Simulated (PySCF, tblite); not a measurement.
# C7H8: protonation, NMR shifts, electronic excitations

Aim: compute the protonation, NMR shifts, electronic excitations of C7H8 (`Cc1ccccc1`).

Programs: tblite 0.8.0 and PySCF 2.14.0, with routines of our own; each step states its level. All values are computed. Atoms count from 0.

## (1) The starting structure

15 atoms, charge 0, multiplicity 1; geometry from: start built from the parent or by distance geometry.

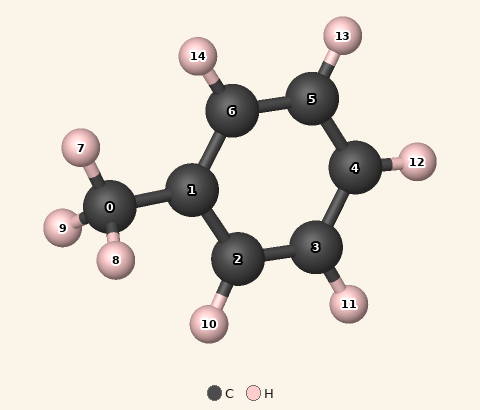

The starting geometry (carbon dark grey, hydrogen pink).

## (2) Optimising the geometry with GFN2-xTB

Job settings and geometry (Å):

```
{"job": {"kind": "relax", "xc": "GFN2-xTB", "basis": "xTB"}, "charge": 0, "multiplicity": 1}
C     -2.182800    -0.091900     0.017200
C     -0.746900     0.020700    -0.012600
C      0.038900    -1.154700     0.050000
C      1.404500    -1.118700     0.017500
C      2.073700     0.091200     0.002100
C      1.332300     1.262000    -0.054900
C     -0.053200     1.215800    -0.046900
H     -2.697400     0.912300     0.005200
H     -2.499700    -0.701400     0.893100
H     -2.536900    -0.621900    -0.906400
H     -0.460200    -2.144800     0.077800
H      1.965400    -2.081400     0.067900
H      3.146500     0.069200     0.002000
H      1.863700     2.210000    -0.091400
H     -0.656700     2.149600    -0.064400
```

Command:

```console
$ OMP_NUM_THREADS=1 python redox_run.py task.json out
```

This one command runs all jobs of the session in turn.

Log:

```text
step      E/eV     max force
  0    -518.18473    2.586
  1    -518.32953    1.030
  2    -518.35401    0.395
  3    -518.36512    0.262
  4    -518.37590    0.169
  5    -518.37854    0.140
  6    -518.38171    0.126
  7    -518.38337    0.117
  8    -518.38443    0.077
  9    -518.38493    0.061
 10    -518.38534    0.051
 11    -518.38575    0.058
 12    -518.38615    0.055
 13    -518.38646    0.040
 14    -518.38671    0.036
 15    -518.38697    0.057
 16    -518.38727    0.058
 17    -518.38752    0.038
 18    -518.38766    0.031
 19    -518.38773    0.020
 20    -518.38777    0.017
 21    -518.38780    0.013
 22    -518.38782    0.012
 23    -518.38784    0.010
```

Along the way:

| step | energy from step 0 (eV) | largest force (eV/Å) |
| --- | --- | --- |
| 0 | 0.0000 | 2.5860 |
| 1 | -0.1448 | 1.0303 |
| 2 | -0.1693 | 0.3949 |
| 3 | -0.1804 | 0.2622 |
| 4 | -0.1912 | 0.1691 |
| 5 | -0.1938 | 0.1399 |
| 6 | -0.1970 | 0.1260 |
| 7 | -0.1986 | 0.1172 |
| 8 | -0.1997 | 0.0774 |
| 9 | -0.2002 | 0.0606 |
| 10 | -0.2006 | 0.0513 |
| 11 | -0.2010 | 0.0581 |
| 12 | -0.2014 | 0.0552 |
| 13 | -0.2017 | 0.0399 |
| 14 | -0.2020 | 0.0362 |
| 15 | -0.2022 | 0.0573 |
| 16 | -0.2025 | 0.0585 |
| 17 | -0.2028 | 0.0382 |
| 18 | -0.2029 | 0.0311 |
| 19 | -0.2030 | 0.0195 |
| 20 | -0.2030 | 0.0173 |
| 21 | -0.2031 | 0.0135 |
| 22 | -0.2031 | 0.0116 |
| 23 | -0.2031 | 0.0099 |

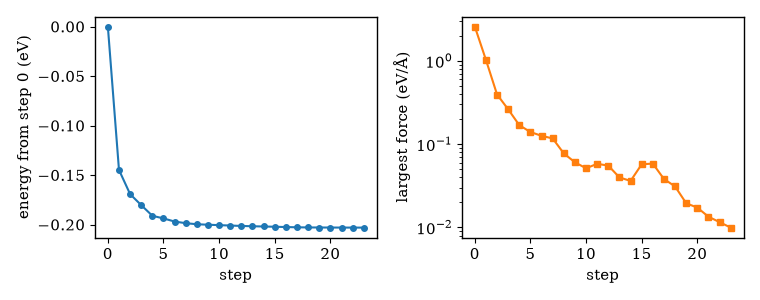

Energy and force, step by step.

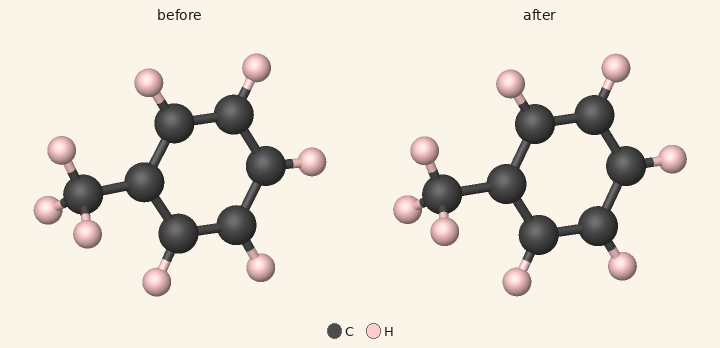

The geometry before (left) and after (right).

Distances of close pairs at the start and the end, largest changes first:

| bond | before (Å) | after (Å) | change (Å) |
| --- | --- | --- | --- |
| C0–C1 | 1.441 | 1.499 | +0.059 |
| C0–H7 | 1.128 | 1.087 | -0.041 |
| C3–H11 | 1.115 | 1.081 | -0.035 |
| C0–H9 | 1.122 | 1.090 | -0.032 |
| C6–H14 | 1.112 | 1.081 | -0.031 |
| C2–H10 | 1.109 | 1.081 | -0.028 |
| C1–C2 | 1.415 | 1.391 | -0.025 |
| C0–H8 | 1.113 | 1.089 | -0.024 |

The next job starts from the end point, and lists it.

## (3) Infrared spectrum with GFN2-xTB

Job settings and geometry (Å):

```
{"job": {"kind": "ir", "xc": "GFN2-xTB", "basis": "xTB"}, "charge": 0, "multiplicity": 1}
C     -2.212532    -0.089487     0.003262
C     -0.714877    -0.018252     0.000963
C      0.039036    -1.186105     0.039664
C      1.420642    -1.136552     0.035851
C      2.072592     0.084672    -0.007818
C      1.332460     1.252750    -0.047651
C     -0.051073     1.199825    -0.044610
H     -2.651543     0.904778     0.028703
H     -2.565508    -0.648345     0.869153
H     -2.567941    -0.602745    -0.890052
H     -0.464976    -2.142149     0.072826
H      1.991494    -2.053411     0.067315
H      3.152027     0.124138    -0.011903
H      1.833191     2.209527    -0.082568
H     -0.621821     2.117336    -0.076958
```

Log:

```text
mode    cm-1     km/mol
  1      14.8      0.39
  2     199.9      0.60
  3     336.8      0.35
  4     371.1      0.00
  5     444.5      2.38
  6     504.7      0.02
  7     593.3      0.03
  8     655.1      0.70
  9     740.4     21.41
 10     809.8      1.73
 11     878.1      0.00
 12     897.9      0.02
 13     929.3      0.03
 14     931.8      0.03
 15     988.6      0.75
 16    1006.7      4.06
 17    1033.0      9.73
 18    1086.8      0.11
 19    1126.8      0.65
 20    1182.7      0.00
 21    1201.4      0.63
 22    1243.6     11.86
 23    1291.9      0.21
 24    1324.0      0.54
 25    1404.9      4.95
 26    1439.9      1.04
 27    1482.3      4.26
 28    1484.6      7.26
 29    1490.1      2.66
 30    1594.5      0.11
 31    1609.6     11.15
 32    3003.6     28.57
 33    3017.4     24.16
 34    3043.2     21.98
 35    3066.7     10.78
 36    3067.4     18.27
 37    3074.8     25.95
 38    3080.5    125.98
 39    3090.3     46.44
ZPE 327.433  H(298)-E 346.842  G(298)-E 247.577 kJ/mol  S 332.94 J/(mol K)
```

Which atoms move in the most intense modes:

| cm⁻¹ | km/mol | atoms |
| --- | --- | --- |
| 740 | 21.4 | H12 22 %, H13 17 %, H11 16 %, H14 13 % |
| 3004 | 28.6 | H9 67 %, H8 24 % |
| 3017 | 24.2 | H8 68 %, H9 26 % |
| 3043 | 22.0 | H7 92 % |
| 3067 | 18.3 | H14 46 %, H13 27 % |
| 3075 | 25.9 | H12 39 %, H10 19 %, H14 18 % |
| 3080 | 126.0 | H13 34 %, H11 34 %, H14 12 %, H10 12 % |
| 3090 | 46.4 | H12 44 %, H13 22 %, H11 19 % |

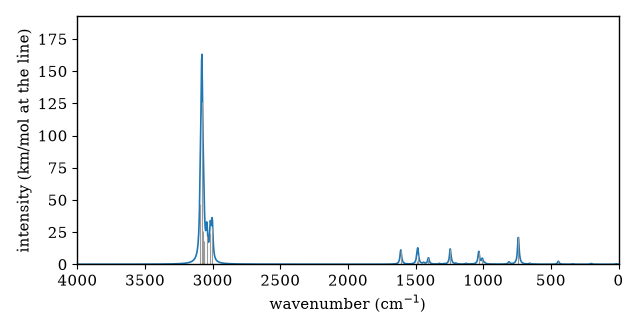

The infrared spectrum from these modes, unscaled. Lines are broadened to a width of 14 cm⁻¹ (Lorentzian).

## (4) Geometry optimisation at PBE0-D3(BJ)/def2-SVP

Settings changed since step 3:

```diff
@@ -1,2 +1,2 @@
-{"job": {"kind": "ir", "xc": "GFN2-xTB", "basis": "xTB"}, "charge": 0, "multiplicity": 1}
+{"job": {"xc": "PBE0", "basis": "def2-SVP", "d3": "d3bj", "grid": 1, "kind": "geom"}, "charge": 0, "multiplicity": 1}
 C     -2.212532    -0.089487     0.003262
```

Log:

```text
step   0  E = -271.05410727  max force = 0.009970
step   1  E = -271.05558202  max force = 0.001737
step   2  E = -271.05559224  max force = 0.000162
optimisation converged
```

It took 19 s on 1 thread of Intel Xeon Platinum 8375C at 2.90GHz, shared host; peak memory 0.61 GiB.

Relaxation path:

| step | energy from step 0 (eV) | largest force component (eV/Å) |
| --- | --- | --- |
| 0 | 0.0000 | 0.5127 |
| 1 | -0.0401 | 0.0893 |
| 2 | -0.0404 | 0.0083 |

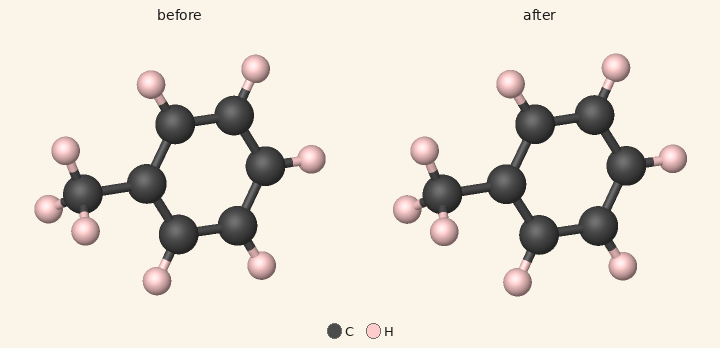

The geometry before (left) and after (right).

Distances of close pairs at the start and the end, largest changes first:

| bond | before (Å) | after (Å) | change (Å) |
| --- | --- | --- | --- |
| C2–H10 | 1.081 | 1.094 | +0.013 |
| C6–H14 | 1.081 | 1.094 | +0.013 |
| C5–H13 | 1.080 | 1.093 | +0.012 |
| C4–H12 | 1.080 | 1.093 | +0.012 |
| C3–H11 | 1.081 | 1.093 | +0.012 |
| C0–H9 | 1.090 | 1.102 | +0.012 |
| C0–H8 | 1.089 | 1.101 | +0.012 |
| C0–H7 | 1.087 | 1.099 | +0.012 |

The end geometry stands in the next job.

| at the end point | value |
| --- | --- |
| rotational constants (GHz, main isotopes) | 5.539, 2.520, 1.751 |
| dipole moment (D) | 0.41 |

## (5) Harmonic vibrations (C7H8): PBE0-D3(BJ)/def2-SVP

Job settings and geometry (Å):

```
{"job": {"xc": "PBE0", "basis": "def2-SVP", "d3": "d3bj", "grid": 2, "kind": "hessian"}, "charge": 0, "multiplicity": 1}
C     -2.223233    -0.094364     0.000210
C     -0.723143    -0.022890     0.001050
C      0.045333    -1.194175     0.044328
C      1.436508    -1.140602     0.039616
C      2.091084     0.090662    -0.008151
C      1.340604     1.263184    -0.050804
C     -0.053141     1.204021    -0.045987
H     -2.675258     0.907114     0.025903
H     -2.596974    -0.656644     0.870494
H     -2.596635    -0.608337    -0.900250
H     -0.458477    -2.164457     0.082438
H      2.015351    -2.067032     0.073835
H      3.182813     0.134115    -0.011349
H      1.841885     2.233641    -0.087253
H     -0.634039     2.130071    -0.078628
```

Log:

```text
coarse grid: 12568 points
cycle   1  E = -270.9808687083  dE =  9.185e-01  |g| = 3.325e-01  |ddm| = 4.522e+00
cycle   2  E = -270.9848069676  dE = -3.938e-03  |g| = 3.279e-01  |ddm| = 9.300e-01
cycle   3  E = -271.0146745979  dE = -2.987e-02  |g| = 1.507e-02  |ddm| = 4.196e-01
cycle   4  E = -271.0147108175  dE = -3.622e-05  |g| = 8.802e-03  |ddm| = 3.618e-02
cycle   5  E = -271.0147271409  dE = -1.632e-05  |g| = 3.171e-03  |ddm| = 1.180e-02
cycle   6  E = -271.0147297126  dE = -2.572e-06  |g| = 9.479e-04  |ddm| = 4.347e-03
final grid: 121432 points
cycle   7  E = -271.0556054332  dE = -2.682e-05  |g| = 7.117e-03  |ddm| = 3.659e-02
cycle   8  E = -271.0556022952  dE =  3.138e-06  |g| = 7.926e-03  |ddm| = 1.842e-02
cycle   9  E = -271.0556195552  dE = -1.726e-05  |g| = 1.439e-03  |ddm| = 1.074e-02
cycle  10  E = -271.0556201543  dE = -5.991e-07  |g| = 1.742e-04  |ddm| = 1.791e-03
cycle  11  E = -271.0556201621  dE = -7.771e-09  |g| = 3.432e-05  |ddm| = 2.515e-04
cycle  12  E = -271.0556201623  dE = -1.945e-10  |g| = 1.926e-05  |ddm| = 5.315e-05
cycle  13  E = -271.0556201624  dE = -9.175e-11  |g| = 3.703e-06  |ddm| = 2.098e-05
converged SCF energy = -271.0556201624

mode    cm-1
  1       3.8
  2     214.0
  3     345.1
  4     418.6
  5     482.0
  6     529.6
  7     633.9
  8     722.8
  9     751.7
 10     811.3
 11     865.0
 12     922.2
 13     991.3
 14    1000.9
 15    1019.2
 16    1022.1
 17    1051.8
 18    1062.8
 19    1111.5
 20    1168.7
 21    1192.0
 22    1250.5
 23    1332.7
 24    1391.2
 25    1396.1
 26    1453.2
 27    1455.3
 28    1497.8
 29    1542.3
 30    1669.5
 31    1695.9
 32    3053.9
 33    3136.0
 34    3164.0
 35    3192.4
 36    3195.7
 37    3207.3
 38    3215.5
 39    3226.7
ZPE 337.326  H(298)-E 356.237  G(298)-E 256.207 kJ/mol  S 335.50 J/(mol K)
```

Wall time 5.7 min (1 thread of Intel Xeon Platinum 8375C at 2.90GHz, shared host); peak memory 2 GiB.

Zero-point energy 337.33 kJ/mol (xTB gave 327.43).

## (6) Single point (C₇H₈): wB97X-D3(BJ)/def2-TZVP

Geometry: PBE0-D3(BJ)/def2-SVP.

Settings changed since step 5:

```diff
@@ -1,2 +1,2 @@
-{"job": {"xc": "PBE0", "basis": "def2-SVP", "d3": "d3bj", "grid": 2, "kind": "hessian"}, "charge": 0, "multiplicity": 1}
+{"job": {"kind": "sp", "xc": "wB97X", "basis": "def2-TZVP", "d3": "d3bj", "grid": 2}, "charge": 0, "multiplicity": 1}
 C     -2.223233    -0.094364     0.000210
```

Log:

```text
coarse grid: 12568 points
cycle   1  E = -271.7986809429  dE =  1.390e+00  |g| = 2.529e-01  |ddm| = 3.061e+00
cycle   2  E = -271.8175564852  dE = -1.888e-02  |g| = 1.085e-01  |ddm| = 4.356e-01
cycle   3  E = -271.8202868819  dE = -2.730e-03  |g| = 4.292e-02  |ddm| = 1.475e-01
cycle   4  E = -271.8207718768  dE = -4.850e-04  |g| = 8.235e-03  |ddm| = 6.569e-02
cycle   5  E = -271.8207883232  dE = -1.645e-05  |g| = 2.862e-03  |ddm| = 1.063e-02
cycle   6  E = -271.8207907982  dE = -2.475e-06  |g| = 6.812e-04  |ddm| = 5.095e-03
final grid: 121432 points
cycle   7  E = -271.7975999658  dE = -5.221e-05  |g| = 2.657e-03  |ddm| = 6.984e-02
cycle   8  E = -271.7976012208  dE = -1.255e-06  |g| = 1.589e-03  |ddm| = 7.050e-03
cycle   9  E = -271.7976018159  dE = -5.951e-07  |g| = 3.264e-04  |ddm| = 1.449e-03
cycle  10  E = -271.7976018410  dE = -2.510e-08  |g| = 1.714e-04  |ddm| = 6.554e-04
cycle  11  E = -271.7976018485  dE = -7.555e-09  |g| = 2.341e-05  |ddm| = 1.474e-04
converged SCF energy = -271.7976018485
```

Wall time 16 s (1 thread of Intel Xeon Platinum 8375C at 2.90GHz, shared host); peak memory 1.1 GiB.

## (7) Optimising the geometry with GFN2-xTB

This step treats C7H9+, `C[C+]1C=CCC=C1`.

Job settings and geometry (Å):

```
{"job": {"kind": "relax", "xc": "GFN2-xTB", "basis": "xTB"}, "charge": 1, "multiplicity": 1}
C     -2.207000    -0.100500    -0.005100
C     -0.733900    -0.014200    -0.022000
C      0.062800    -1.201800     0.047500
C      1.434000    -1.126000     0.019000
C      2.087900     0.086800     0.003200
C      1.329600     1.261500    -0.059600
C     -0.052700     1.209800    -0.057000
H     -2.663800     0.916100     0.030900
H     -2.588000    -0.663500     0.869300
H     -2.606000    -0.611000    -0.894900
H     -0.465400    -2.168400     0.075600
H      2.006900    -2.073700     0.073700
H      3.171600     0.136500     0.005200
H      1.849300     2.231700    -0.096100
H     -0.641500     2.147000    -0.078100
H      1.887400     0.145400    -1.027300
```

Log:

```text
step      E/eV     max force
  0    -518.74552    4.164
  1    -519.09390    2.201
  2    -519.22101    1.362
  3    -519.37164    1.084
  4    -519.43324    1.125
  5    -519.51128    0.803
  6    -519.57352    0.773
  7    -519.61576    0.614
  8    -519.65973    0.518
  9    -519.69541    0.416
 10    -519.71704    0.325
 11    -519.73630    0.337
 12    -519.75492    0.280
 13    -519.76834    0.268
 14    -519.77686    0.225
 15    -519.78327    0.204
 16    -519.78980    0.228
 17    -519.79749    0.357
 18    -519.80455    0.365
 19    -519.80943    0.247
 20    -519.81310    0.132
 21    -519.81627    0.131
 22    -519.81973    0.195
 23    -519.82325    0.204
 24    -519.82669    0.183
 25    -519.82944    0.146
 26    -519.83148    0.121
 27    -519.83318    0.117
 28    -519.83499    0.106
 29    -519.83702    0.111
 30    -519.83884    0.089
 31    -519.83994    0.071
 32    -519.84059    0.082
 33    -519.84117    0.085
 34    -519.84196    0.077
 35    -519.84316    0.112
 36    -519.84447    0.128
 37    -519.84620    0.117
 38    -519.84841    0.112
 39    -519.85097    0.150
 40    -519.85333    0.171
 41    -519.85518    0.120
 42    -519.85646    0.076
 43    -519.85720    0.058
 44    -519.85762    0.047
 45    -519.85795    0.079
 46    -519.85825    0.043
 47    -519.85859    0.042
 48    -519.85875    0.052
 49    -519.85888    0.036
 50    -519.85894    0.016
 51    -519.85897    0.013
 52    -519.85899    0.017
 53    -519.85901    0.018
 54    -519.85904    0.014
 55    -519.85905    0.007
```

Step by step: (not every step is listed)

| step | energy from step 0 (eV) | largest force (eV/Å) |
| --- | --- | --- |
| 0 | 0.0000 | 4.1645 |
| 1 | -0.3484 | 2.2015 |
| 2 | -0.4755 | 1.3624 |
| 3 | -0.6261 | 1.0841 |
| 4 | -0.6877 | 1.1250 |
| 5 | -0.7658 | 0.8034 |
| 6 | -0.8280 | 0.7734 |
| 7 | -0.8702 | 0.6138 |
| 8 | -0.9142 | 0.5180 |
| 12 | -1.0094 | 0.2803 |
| 16 | -1.0443 | 0.2283 |
| 20 | -1.0676 | 0.1320 |
| 24 | -1.0812 | 0.1833 |
| 28 | -1.0895 | 0.1064 |
| 32 | -1.0951 | 0.0817 |
| 36 | -1.0989 | 0.1281 |
| 40 | -1.1078 | 0.1714 |
| 44 | -1.1121 | 0.0469 |
| 48 | -1.1132 | 0.0522 |
| 50 | -1.1134 | 0.0155 |
| 51 | -1.1134 | 0.0134 |
| 52 | -1.1135 | 0.0172 |
| 53 | -1.1135 | 0.0185 |
| 54 | -1.1135 | 0.0136 |
| 55 | -1.1135 | 0.0073 |

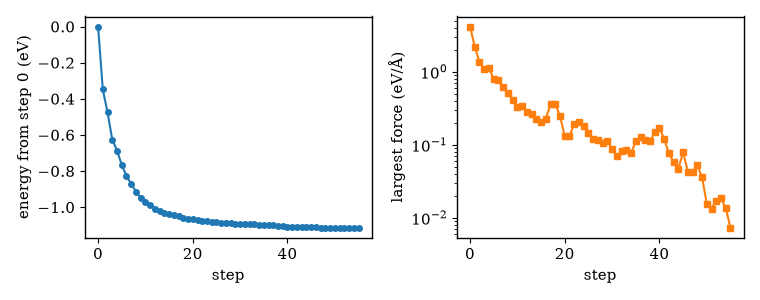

Energy and largest force along the relaxation.

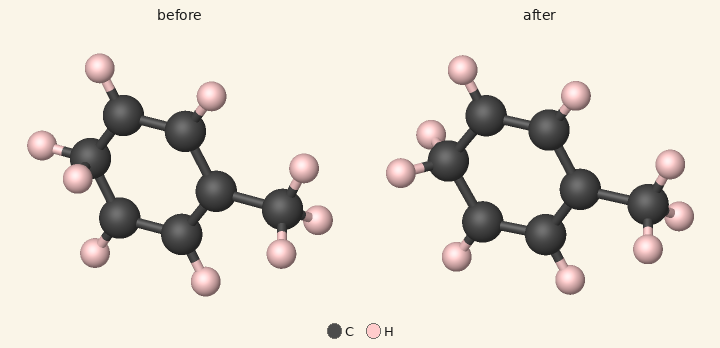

Before and after, at one scale.

Close pairs (by a distance rule), those that changed most:

| bond | before (Å) | after (Å) | change (Å) |
| --- | --- | --- | --- |
| C3–C4 | 1.378 | 1.463 | +0.085 |
| C4–C5 | 1.400 | 1.462 | +0.063 |
| C4–H15 | 1.051 | 1.102 | +0.050 |
| C0–H7 | 1.115 | 1.086 | -0.029 |
| C3–H11 | 1.109 | 1.081 | -0.028 |
| C6–H14 | 1.107 | 1.080 | -0.027 |
| C5–C6 | 1.383 | 1.360 | -0.023 |
| C2–H10 | 1.102 | 1.080 | -0.021 |

The final coordinates are the input of the step that follows.

## (8) Vibrational analysis with GFN2-xTB

Job settings and geometry (Å):

```
{"job": {"kind": "ir", "xc": "GFN2-xTB", "basis": "xTB"}, "charge": 1, "multiplicity": 1}
C     -2.220553    -0.079165     0.108592
C     -0.758973    -0.011615    -0.000812
C      0.002683    -1.203468    -0.014916
C      1.357122    -1.170076    -0.118776
C      2.087588     0.093687    -0.217386
C      1.259354     1.298555    -0.199775
C     -0.095243     1.231146    -0.097525
H     -2.678491     0.903213     0.176748
H     -2.510170    -0.680852     0.972364
H     -2.631108    -0.602784    -0.758738
H     -0.516159    -2.148241     0.059374
H      1.930386    -2.086091    -0.128559
H      2.849359     0.150517     0.577334
H      1.757039     2.255274    -0.270386
H     -0.686319     2.135151    -0.086758
H      2.724688     0.090417    -1.116426
```

Log:

```text
mode    cm-1     km/mol
  1     -38.9      7.34
  2     137.7     11.18
  3     289.7     17.80
  4     317.9      0.19
  5     345.5      0.66
  6     485.7      1.16
  7     511.1     42.91
  8     574.3      2.54
  9     719.6     29.22
 10     786.1      0.52
 11     797.6      3.54
 12     831.7      0.08
 13     938.3      0.53
 14     942.0      1.82
 15     945.3     38.77
 16     974.1     41.82
 17     981.9     23.06
 18     987.9      0.33
 19    1005.7      0.18
 20    1045.0     25.53
 21    1142.6      1.23
 22    1181.1     78.91
 23    1243.7    205.90
 24    1255.9    178.96
 25    1261.7      9.72
 26    1334.8     11.57
 27    1347.2    173.27
 28    1400.4     22.52
 29    1410.0     45.39
 30    1439.0     55.12
 31    1463.6     27.31
 32    1502.9     45.47
 33    1593.3    290.57
 34    2839.5     30.01
 35    2898.0     42.47
 36    2970.3      7.30
 37    3002.2     27.58
 38    3070.6      1.77
 39    3083.8      1.57
 40    3084.6      3.47
 41    3096.6      0.33
 42    3097.9      0.44
ZPE 349.163  H(298)-E 369.949  G(298)-E 268.841 kJ/mol  S 339.12 J/(mol K)
```

The strongest bands and the atoms that carry them (share of the mass-weighted mode):

| cm⁻¹ | km/mol | atoms |
| --- | --- | --- |
| 1181 | 78.9 | H14 33 %, H10 27 %, H13 15 %, H11 12 % |
| 1244 | 205.9 | C1 27 %, H13 19 %, H11 14 % |
| 1256 | 179.0 | H12 39 %, H15 39 % |
| 1347 | 173.3 | H8 39 %, H9 38 %, C0 11 % |
| 1410 | 45.4 | C1 19 %, H7 11 %, H14 10 % |
| 1439 | 55.1 | C1 23 %, H8 15 %, C2 13 %, C0 12 % |
| 1503 | 45.5 | C5 28 %, C3 25 %, C6 18 %, C2 16 % |
| 1593 | 290.6 | C2 25 %, C6 22 %, C3 22 %, C5 19 % |

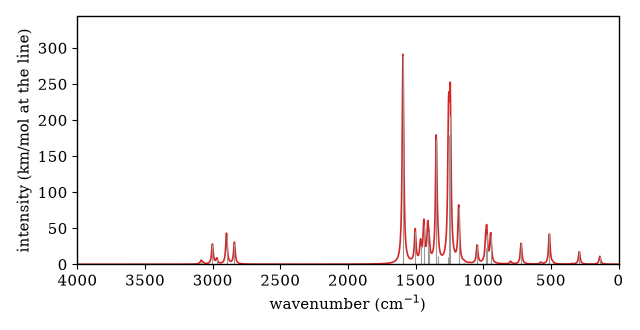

The infrared spectrum from these modes, unscaled. Lines are broadened to a width of 14 cm⁻¹ (Lorentzian).

[end of part 1 of 4]
